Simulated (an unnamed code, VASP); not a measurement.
# W (W(110)) in two plane-wave programs

One calculation is typed for both programs; each brings its own data sets and cutoff. How far apart do they land?

Main program and level: unnamed code; plane waves, with VASP 6.6.1 beside it; single point at PBE.

### Step 1. The structure

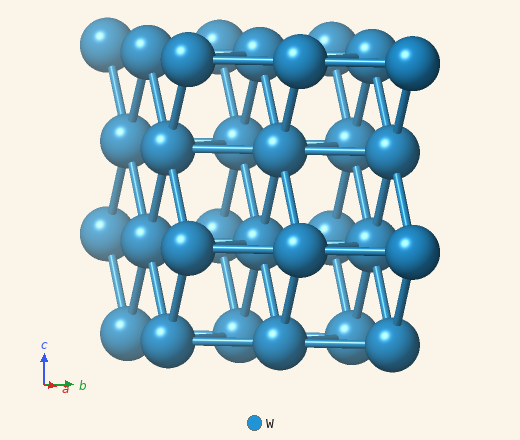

The cell as given, from the side, with the c axis up (tungsten blue). Some periodic images of atoms are drawn too.

The cell holds 16 atoms: 16 W. Cell: a = 6.344 Å, b = 5.494 Å, c = 21.729 Å, α = 90.0°, β = 90.0°, γ = 54.7°. It derives from W. As first built, before any earlier steps moved the atoms: 4 layers of bcc W, cut at this functional's lattice. Vacuum lies along c.

As a file:

```cif
data_structure
_symmetry_space_group_name_H-M 'P 1'
_symmetry_Int_Tables_number 1
_cell_length_a 6.3441
_cell_length_b 5.4942
_cell_length_c 21.7290
_cell_angle_alpha 90.000
_cell_angle_beta 90.000
_cell_angle_gamma 54.736
_cell_volume 618.40
loop_
_atom_site_label
_atom_site_type_symbol
_atom_site_fract_x
_atom_site_fract_y
_atom_site_fract_z
_atom_site_occupancy
W1 W 0.75000 0.50000 0.34516 1
W2 W 0.25000 0.50000 0.34516 1
W3 W 0.75000 0.00000 0.34516 1
W4 W 0.25000 0.00000 0.34516 1
W5 W 0.00000 0.00000 0.44839 1
W6 W 0.50000 0.00000 0.44839 1
W7 W 0.00000 0.50000 0.44839 1
W8 W 0.50000 0.50000 0.44839 1
W9 W 0.75000 0.50000 0.55198 1
W10 W 0.25000 0.50000 0.55198 1
W11 W 0.75000 0.00000 0.55198 1
W12 W 0.25000 0.00000 0.55198 1
W13 W 0.00000 0.00000 0.65093 1
W14 W 0.50000 0.00000 0.65093 1
W15 W 0.00000 0.50000 0.65093 1
W16 W 0.50000 0.50000 0.65093 1
```

### Step 2. VASP: single point, PBE

A single point gives forces, pressure and levels at one fixed geometry, so differences don't come from the geometry; what else differs is listed under the comparison.

Lines of VASP's logs that name or quote its potential files are left out.

Contents of INCAR:

```
SYSTEM = W
PREC = Normal
ENCUT = 320
EDIFF = 1E-06
NELM = 120
ISMEAR = 1
SIGMA = 0.15
LREAL = Auto
ALGO = Fast
GGA = PE
NBANDS = 64
LASPH = .TRUE.
LORBIT = 11
LWAVE = .FALSE.
LCHARG = .FALSE.
KPAR = 2
NCORE = 4
IDIPOL = 3
LDIPOL = .TRUE.
DIPOL = 0.5 0.5 0.499
LVHAR = .TRUE.
LVACPOTAV = .TRUE.
```

Contents of POSCAR:

```
W
1.0
    6.3441232764      0.0000000000      0.0000000000
    3.1720616382      4.4859725894      0.0000000000
    0.0000000000      0.0000000000     21.7289588841
W
16
Selective dynamics
Direct
    0.7500000000      0.5000000000      0.3451615000  F F F
    0.2500000000      0.5000000000      0.3451615000  F F F
    0.7500000000      0.0000000000      0.3451615000  F F F
    0.2500000000      0.0000000000      0.3451615000  F F F
    0.0000000000      0.0000000000      0.4483871700  F F F
    0.5000000000      0.0000000000      0.4483871700  F F F
    0.0000000000      0.5000000000      0.4483871700  F F F
    0.5000000000      0.5000000000      0.4483871700  F F F
    0.7500000000      0.5000000000      0.5519757552  T T T
    0.2500000000      0.5000000000      0.5519757552  T T T
    0.7500000000      0.0000000000      0.5519757552  T T T
    0.2500000000      0.0000000000      0.5519757552  T T T
    0.0000000000      0.0000000000      0.6509257998  T T T
    0.5000000000      0.0000000000      0.6509257998  T T T
    0.0000000000      0.5000000000      0.6509257998  T T T
    0.5000000000      0.5000000000      0.6509257998  T T T
```

Contents of KPOINTS:

```
Automatic mesh
0
Gamma
5 5 1
0 0 0
```

The projector-augmented-wave data sets are W (PBE family, release 64).

Launch:

```console
$ mpirun -np 8 vasp_std
```

Numbers of over 12 decimals in the logs are rounded to 6 here.

Log:

```text
[banner, memory and clock lines left out]
running    8 mpi-ranks, on    1 nodes
 distrk:  each k-point on    4 cores,    2 groups
 distr:  one band on    4 cores,    1 groups

 POSCAR found type information on POSCAR W
 POSCAR found :  1 types and      16 ions
 LDA part: xc-table for (Slater+PW92), standard interpolation
 POSCAR, INCAR and KPOINTS ok, starting setup
 FFT: planning ... GRIDC
 FFT: planning ... GRID_SOFT
 FFT: planning ... GRID
 WAVECAR not read
 entering main loop
       N       E                     dE             d eps       ncg     rms          rms(c)
DAV:   1     0.361277423590E+03    0.36128E+03   -0.28113E+04  1152   0.823E+02
DAV:   2    -0.153044060632E+03   -0.51432E+03   -0.48490E+03  1632   0.217E+02
DAV:   3    -0.204349648846E+03   -0.51306E+02   -0.49033E+02  1392   0.676E+01
DAV:   4    -0.208643337980E+03   -0.42937E+01   -0.42248E+01  1984   0.159E+01
DAV:   5    -0.208732922724E+03   -0.89585E-01   -0.88807E-01  1736   0.266E+00    0.781E+01
RMM:   6    -0.200762853017E+03    0.79701E+01   -0.16380E+01  1349   0.112E+01    0.347E+01
RMM:   7    -0.338083579123E+03   -0.13732E+03   -0.24273E+02  2119   0.291E+01    0.319E+01
RMM:   8    -0.195982693754E+03    0.14210E+03   -0.77163E+01  1816   0.192E+01    0.802E+00
RMM:   9    -0.196730767996E+03   -0.74807E+00   -0.93274E+00  1804   0.634E+00    0.448E+00
RMM:  10    -0.196624966127E+03    0.10580E+00   -0.14263E+00  1398   0.346E+00    0.357E+00
RMM:  11    -0.196449445611E+03    0.17552E+00   -0.63968E-01  1817   0.180E+00    0.218E+00
RMM:  12    -0.196450871967E+03   -0.14264E-02   -0.93101E-02  1552   0.800E-01    0.148E+00
RMM:  13    -0.196401804262E+03    0.49068E-01   -0.83897E-02  1635   0.598E-01    0.835E-01
RMM:  14    -0.196379938592E+03    0.21866E-01   -0.51774E-02  1838   0.401E-01    0.405E-01
[...]
RMM:  21    -0.196379510029E+03   -0.33083E-04   -0.88167E-05  1775   0.169E-02    0.132E-02
RMM:  22    -0.196379556684E+03   -0.46655E-04   -0.13769E-05  1399   0.850E-03    0.115E-02
RMM:  23    -0.196379604383E+03   -0.47698E-04   -0.84115E-06  1316   0.653E-03    0.655E-03
RMM:  24    -0.196379660881E+03   -0.56499E-04   -0.70153E-06  1261   0.558E-03    0.371E-03
RMM:  25    -0.196379689583E+03   -0.28701E-04   -0.24334E-06   951   0.373E-03    0.246E-03
RMM:  26    -0.196379700593E+03   -0.11010E-04   -0.10450E-06   826   0.269E-03    0.311E-03
RMM:  27    -0.196379703782E+03   -0.31890E-05   -0.41251E-07   768   0.171E-03    0.227E-03
RMM:  28    -0.196379704686E+03   -0.90434E-06   -0.17486E-07   588   0.119E-03
|                                                                             |
|           W    W    AA    RRRRR   N    N  II  N    N   GGGG   !!!           |
|           W    W   A  A   R    R  NN   N  II  NN   N  G    G  !!!           |
|           W    W  A    A  R    R  N N  N  II  N N  N  G       !!!           |
|           W WW W  AAAAAA  RRRRR   N  N N  II  N  N N  G  GGG   !            |
|           WW  WW  A    A  R   R   N   NN  II  N   NN  G    G                |
|           W    W  A    A  R    R  N    N  II  N    N   GGGG   !!!           |
|                                                                             |
|     Did not find any points to average over, which means that no vacuum     |
|     field-free region was found. Please increase the size of  your cell     |
|     in the dimension of the dipole correction to obtain accurate            |
|     workfunction values.                                                    |
|                                                                             |

   1 F= -.19637970E+03 E0= -.19637881E+03  d E =-.267023E-02
```

Hardware: 8 MPI ranks of Intel Xeon 6975P-C (Granite Rapids), shared host.

Parts of OUTCAR (step 2):

```text
ion  position               nearest neighbor table
   1  0.750  0.500  0.345-   3 2.75   3 2.75   4 2.75   4 2.75   8 2.75   7 2.75   2 3.17   2 3.17
                             6 3.17   5 3.17
   2  0.250  0.500  0.345-   4 2.75   3 2.75   4 2.75   3 2.75   8 2.75   7 2.75   1 3.17   1 3.17
                             5 3.17   6 3.17
   3  0.750  0.000  0.345-   1 2.75   1 2.75   2 2.75   2 2.75   6 2.75   5 2.75   4 3.17   4 3.17
                             8 3.17   7 3.17
   4  0.250  0.000  0.345-   2 2.75   1 2.75   2 2.75   1 2.75   6 2.75   5 2.75   3 3.17   3 3.17
                             7 3.17   8 3.17
   5  0.000  0.000  0.448-   7 2.75   7 2.75   8 2.75   8 2.75   3 2.75   4 2.75  12 2.75  11 2.75
                             6 3.17   6 3.17   1 3.17   2 3.17   9 3.18  10 3.18
   6  0.500  0.000  0.448-   8 2.75   7 2.75   8 2.75   7 2.75   3 2.75   4 2.75  12 2.75  11 2.75
                             5 3.17   5 3.17   2 3.17   1 3.17  10 3.18   9 3.18
   7  0.000  0.500  0.448-   5 2.75   5 2.75   6 2.75   6 2.75   1 2.75   2 2.75  10 2.75   9 2.75
                             8 3.17   8 3.17   3 3.17   4 3.17  11 3.18  12 3.18
   8  0.500  0.500  0.448-   6 2.75   5 2.75   6 2.75   5 2.75   1 2.75   2 2.75  10 2.75   9 2.75
                             7 3.17   7 3.17   4 3.17   3 3.17  12 3.18  11 3.18
   9  0.750  0.500  0.552-  15 2.67  16 2.67  11 2.75  11 2.75  12 2.75  12 2.75   7 2.75   8 2.75
                            13 3.11  14 3.11  10 3.17  10 3.17   5 3.18   6 3.18
  10  0.250  0.500  0.552-  15 2.67  16 2.67  12 2.75  11 2.75  12 2.75  11 2.75   7 2.75   8 2.75
                            14 3.11  13 3.11   9 3.17   9 3.17   6 3.18   5 3.18
  11  0.750  0.000  0.552-  13 2.67  14 2.67   9 2.75   9 2.75  10 2.75  10 2.75   5 2.75   6 2.75
                            15 3.11  16 3.11  12 3.17  12 3.17   7 3.18   8 3.18
  12  0.250  0.000  0.552-  13 2.67  14 2.67  10 2.75   9 2.75  10 2.75   9 2.75   5 2.75   6 2.75
                            16 3.11  15 3.11  11 3.17  11 3.17   8 3.18   7 3.18
  13  0.000  0.000  0.651-  11 2.67  12 2.67  15 2.75  15 2.75  16 2.75  16 2.75  10 3.11   9 3.11
                            14 3.17  14 3.17
  14  0.500  0.000  0.651-  11 2.67  12 2.67  16 2.75  15 2.75  16 2.75  15 2.75   9 3.11  10 3.11
                            13 3.17  13 3.17
  15  0.000  0.500  0.651-   9 2.67  10 2.67  13 2.75  13 2.75  14 2.75  14 2.75  12 3.11  11 3.11
                            16 3.17  16 3.17
  16  0.500  0.500  0.651-   9 2.67  10 2.67  14 2.75  13 2.75  14 2.75  13 2.75  11 3.11  12 3.11
                            15 3.17  15 3.17

  LATTYP: Found a base centered orthorhombic cell.
 ALAT       =     6.3441232764
 B/A-ratio  =     1.4142135624
 C/A-ratio  =     3.4250530668

 Subroutine GETGRP returns: Found  4 space group operations
 (whereof  4 operations were pure point group operations)

The static configuration has the point symmetry C_2v.

 Found      9 irreducible k-points:

   k-points           NKPTS =      9   k-points in BZ     NKDIM =      9   number of bands    NBANDS=     64

   dimension x,y,z NGX =    28 NGY =   24 NGZ =   96
   dimension x,y,z NGXF=    56 NGYF=   48 NGZF=  192

   ENCUT  =  320.0 eV  23.52 Ry    4.85 a.u.   9.25  8.01 31.69*2*pi/ulx,y,z

   NELECT =      96.0000    total number of electrons

 k-points in reciprocal lattice and weights: Automatic mesh
   0.00000000  0.00000000  0.00000000       0.040
   0.20000000  0.00000000  0.00000000       0.160
   0.40000000  0.00000000  0.00000000       0.160
   0.00000000  0.20000000  0.00000000       0.080
   0.40000000  0.20000000  0.00000000       0.080
  -0.40000000  0.20000000  0.00000000       0.160
  -0.20000000  0.20000000  0.00000000       0.160
   0.00000000  0.40000000  0.00000000       0.080
  -0.20000000  0.40000000  0.00000000       0.080

 dipolmoment           0.000000      0.000000     -0.018062 electrons x Angstroem

 average (electrostatic) potential at core
       1 -45.3072       2 -45.3072       3 -45.3072       4 -45.3072       5 -45.4642
       6 -45.4642       7 -45.4642       8 -45.4642       9 -45.4007      10 -45.4007
      11 -45.4007      12 -45.4007      13 -45.2241      14 -45.2241      15 -45.2241
      16 -45.2241

 E-fermi :   0.4083

 k-point     1 :       0.0000    0.0000    0.0000
  band No.  band energies     occupation
    ...
     38      -0.9681      2.00000
     39      -0.9583      2.00000
     40      -0.7755      2.00000
     41      -0.4429      2.00000
     42       0.0880      2.01008
     43       0.9383     -0.00001
     44       1.0696     -0.00000
     45       1.0812     -0.00000
     46       1.1226     -0.00000
     47       1.1226     -0.00000
    ...

 k-point     2 :       0.2000    0.0000    0.0000
  band No.  band energies     occupation
    ...
     41      -0.3724      2.00000
     42       0.0297      2.00208
     43       0.2124      2.06912
     44       0.2726      2.02431
     45       0.3601      1.51338
     46       0.4674      0.38696
     47       0.4749      0.32440
     48       0.4781      0.29867
     49       0.8829     -0.00007
     50       1.4378     -0.00000
    ...

 k-point     3 :       0.4000    0.0000    0.0000
  band No.  band energies     occupation
    ...
     45      -0.5508      2.00000
     46      -0.1462      2.00000
     47       0.1437      2.03171
     48       0.2536      2.05617
     49       0.4476      0.57286
     50       0.6420     -0.05000
     51       0.7381     -0.00798
     52       1.0949     -0.00000
     53       1.1012     -0.00000
     54       1.2196     -0.00000
    ...

  Total      -23.3407244    -13.5932866     -7.2157277      0.0000000      0.0000000      0.0000000
  in kB      -60.4724781    -35.2182610    -18.6949183      0.0000000      0.0000000      0.0000000
  external PRESSURE =     -38.1285525 kB  Pullay stress =       0.0000000 kB

  energy-cutoff  :      320.00
  volume of cell :      618.40
      direct lattice vectors                 reciprocal lattice vectors
     6.344123276  0.000000000  0.000000000     0.157626193 -0.111458550  0.000000000
     3.172061638  4.485972589  0.000000000     0.000000000  0.222917100  0.000000000
     0.000000000  0.000000000 21.728958884     0.000000000  0.000000000  0.046021533

 POSITION                                       TOTAL-FORCE (eV/Angst)
 -----------------------------------------------------------------------------------
      6.34412      2.24299      7.50000        -0.000000     -0.000000      0.683739
      3.17206      2.24299      7.50000        -0.000000      0.000000      0.683739
      4.75809      0.00000      7.50000         0.000000     -0.000000      0.683739
      1.58603      0.00000      7.50000        -0.000000     -0.000000      0.683739
      0.00000      0.00000      9.74299        -0.000000      0.000000     -0.684750
      3.17206      0.00000      9.74299        -0.000000     -0.000000     -0.684750
      1.58603      2.24299      9.74299         0.000000     -0.000000     -0.684750
      4.75809      2.24299      9.74299        -0.000000      0.000000     -0.684750
      6.34412      2.24299     11.99386        -0.000000     -0.000000     -0.000847
      3.17206      2.24299     11.99386        -0.000000     -0.000000     -0.000847
      4.75809      0.00000     11.99386        -0.000000     -0.000000     -0.000847
      1.58603      0.00000     11.99386        -0.000000     -0.000000     -0.000847
      0.00000      0.00000     14.14394        -0.000000      0.000000      0.001858
      3.17206      0.00000     14.14394         0.000000     -0.000000      0.001858
      1.58603      2.24299     14.14394         0.000000     -0.000000      0.001858
      4.75809      2.24299     14.14394        -0.000000      0.000000      0.001858
 -----------------------------------------------------------------------------------
    total drift:                                0.000000     -0.000000     -0.004709

  FREE ENERGIE OF THE ION-ELECTRON SYSTEM (eV)
  ---------------------------------------------------
  free  energy   TOTEN  =      -196.3797046860 eV

  energy  without entropy=     -196.3770344566  energy(sigma->0) =     -196.37881461

 vacuum level on the upper side and lower side of the slab         5.239         5.354

 total charge
# of ion       s       p       d       tot
------------------------------------------
    1        0.673   0.537   4.037   5.247
    2        0.673   0.537   4.037   5.247
    3        0.673   0.537   4.037   5.247
    4        0.673   0.537   4.037   5.247
    5        0.674   0.687   4.199   5.559
    6        0.674   0.687   4.199   5.559
    7        0.674   0.687   4.199   5.559
    8        0.674   0.687   4.199   5.559
    9        0.685   0.708   4.247   5.640
   10        0.685   0.708   4.247   5.640
   11        0.685   0.708   4.247   5.640
   12        0.685   0.708   4.247   5.640
   13        0.686   0.558   4.092   5.337
   14        0.686   0.558   4.092   5.337
   15        0.686   0.558   4.092   5.337
   16        0.686   0.558   4.092   5.337
--------------------------------------------------
tot         10.873   9.961  66.300  87.134

[... 3 further parts left out ...]
```

(Part 1 of 2 ends here.)

[Lines on the potential files, build, host, timing and source positions are cut from VASP's logs without a mark.]

[Logs are printed without paths, hosts, clocks, repeated set-up lines and the standing remarks that a program may print on its own settings, such as how far it seeks lower states.]

[Hosts, paths, dates, database ids (printed as entryN), source tags and the programs' standing remarks are cut or masked in the printed files.]
